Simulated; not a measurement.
A small benchmark: atomisation enthalpy at 298 K

8 molecules holding Si, Ge, B, Al, Ga, P or As; the atomisation enthalpy at 298 K in kJ/mol, computed less measured. Shapes, held fixed at every level: PBE0-D4/def2-TZVP. Thermal terms are harmonic and unscaled (PBE0-D4/def2-TZVP); the spin-orbit lowering of the free atoms is taken from their spectra. Programs: an electronic-structure code. Measured values: CRC Handbook of Chemistry and Physics, NIST-JANAF tables.

Levels: A = r2SCAN-D4/def2-TZVPP; B = B2PLYP/def2-TZVPP; C = MP2/def2-TZVPP.

```tsv
molecule	from tabulated heats	A	B	C
AsF3 (arsenic trifluoride)	1326	+25	+4	+41
BBr2Cl (SMILES ClB(Br)Br)	1187	+38	-22	+45
BBr2F (dibromofluoroborane)	1388	+27	-23	+44
BI3 (boron triiodide)	819	+64	+17	+100
GeH4 (SMILES [GeH4])	1153	+18	+5	-25
Si(CH3)F3 (methyltrifluorosilane)	3292	+36	-2	+62
Si(SiF3)F3 (hexafluorodisilane)	3760	-50	-103	+52
SiH3(SiH3) (disilane)	2128	+12	-14	-75
```

Which level does best on this set, which worst, and which err to one side?


```
               level                 kind  mean error  mean absolute error  worst case
r2SCAN-D4/def2-TZVPP             meta-GGA       +21.2                 33.8         BI3
   B2PLYP/def2-TZVPP        double hybrid       -17.2                 23.8  Si(SiF3)F3
      MP2/def2-TZVPP  perturbation theory       +30.5                 55.5         BI3
```

On this set B2PLYP/def2-TZVPP has the smallest mean absolute error and MP2/def2-TZVPP the largest. r2SCAN-D4/def2-TZVPP is too high in 7 of 8; MP2/def2-TZVPP is too high in 6 of 8. The heats of Si(SiF3)F3 come from older tables and can be uncertain by 10 kJ/mol or more. The molecules' own spin-orbit binding is left out, so errors for heavy halides read too negative. Heats of the atoms come from ATcT where it has them, that of boron, 570 kJ/mol, from recent work. With so many references in doubt the order of the levels isn't settled. The tabulated values of AsF3, BBr2Cl, BBr2F, BI3, Si(CH3)F3, SiH3(SiH3) are in doubt (older tables, estimates, or at odds with other calculations) and kept here. Correlated wave functions converge slowly with the basis. For atoms past krypton def2 sets carry core potentials with scalar relativity. Relativity is left out for As, Br, Ge. Outer-core shells of As, Br, Ge, I are correlated, in sets that cover them unevenly. The set is small.

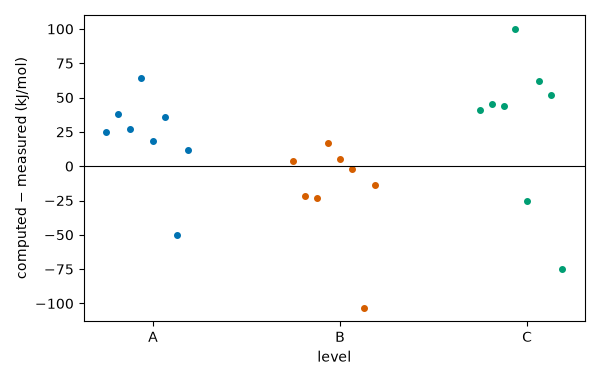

Errors of each level, one point a molecule.

Timing: 32 timed runs behind this (inputs of 4 to 8 atoms) took 1.2 to 71 s of wall time each (median 6.5 s), on 2 to 4 threads of various AMD EPYC, Arm Neoverse and Intel Xeon processors (where recorded), plus one NVIDIA H100 GPU for 2 of the runs. Of these: r2SCAN-D4/def2-TZVPP single point (8 runs), 1.2 to 8.6 s each on 2 to 4 threads; PBE0-D4/def2-TZVP vibrational analysis (8 runs), 14 to 71 s each on 2 to 4 threads, plus one NVIDIA H100 GPU for one of the runs. Each time covers all that its run computed. Some hosts and some GPUs were shared, so the times are rough. The program was a development build.
